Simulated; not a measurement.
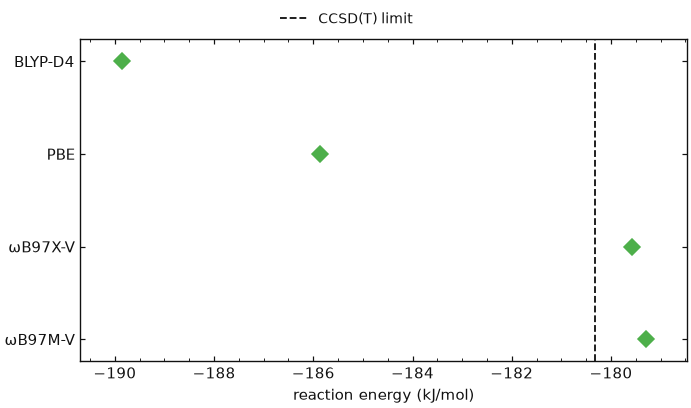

Electronic reaction energy of CH₃ClSn ([CH3][Sn][Cl]) [singlet] + HBr (Br) → SnBrCl ([Cl][Sn][Br]) [singlet] + CH₄ (C) (SMILES in brackets) at several levels (functionals in def2-TZVPP unless a basis is named), isolated molecules at PBE0-D4 triple-zeta geometries, minima by their frequencies, no zero-point or thermal terms. The line is frozen-core CCSD(T) at the basis limit (MP2 extrapolated from triple and quadruple zeta, plus CCSD(T) less MP2 in a smaller set). No dispersion term is added to PBE. Core potentials past Kr. The limit lies 9.8 kJ/mol from CCSD(T)/def2-TZVPP, so the line itself is uncertain by a part of that.

> What range do the values span, the line included?

From −189.9 kJ/mol (BLYP-D4) to −179.3 kJ/mol (ωB97M-V).

> Give the values.

| level | kJ/mol | less CCSD(T) limit |
| --- | --- | --- |
| BLYP-D4 | −189.9 | −9.5 |
| PBE | −185.9 | −5.5 |
| ωB97X-V | −179.6 | 0.8 |
| ωB97M-V | −179.3 | 1.0 |
| CCSD(T) limit | −180.3 | 0.0 |

Note: no scalar relativity up to krypton; outer-core shells are correlated without core-valence functions, which makes the correlated values less sure; spin-orbit coupling is left out, and with Sn it can shift these values.
